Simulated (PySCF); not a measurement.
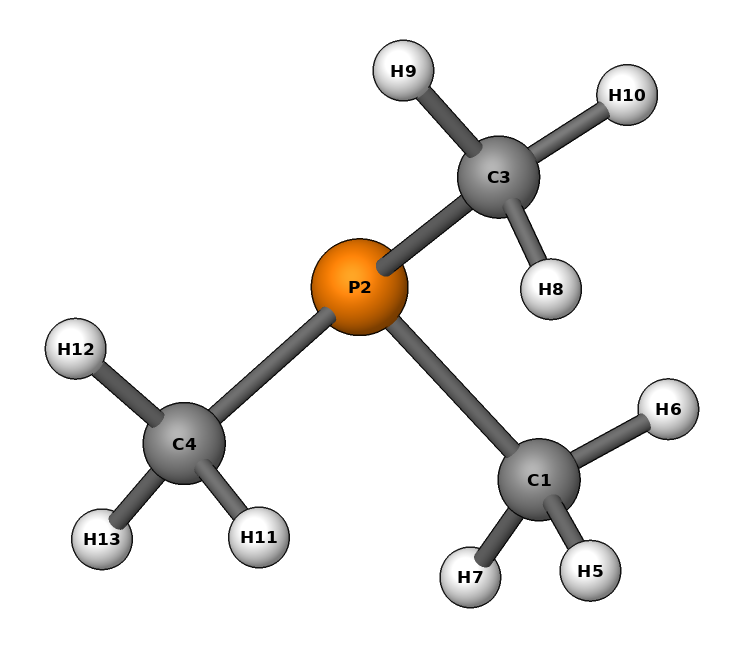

The questions are on isotropic NMR shieldings of the H atoms. Computed geometry: PBE0-D3(BJ)/def2-SVP optimisation. No frequency run is at hand to confirm it as a minimum. Properties computed with GIAO ωB97X-D/pcSseg-2 NMR shielding, non-relativistic, gas phase (PySCF 2.14.0).

List the isotropic NMR shieldings of the H atoms.

| atom | σ (ppm) |
| --- | --- |
| H5 | 30.70 |
| H6 | 30.35 |
| H7 | 30.36 |
| H8 | 30.70 |
| H9 | 30.35 |
| H10 | 30.35 |
| H11 | 30.70 |
| H12 | 30.35 |
| H13 | 30.36 |

Run time: the wB97X-D/pcSseg-2 NMR shielding run behind this (13 atoms in its input) took 27 s (wall time) on one thread of Intel Xeon 6975P-C, with a peak memory of 1.2 GiB. The host was shared, so the time is rough.
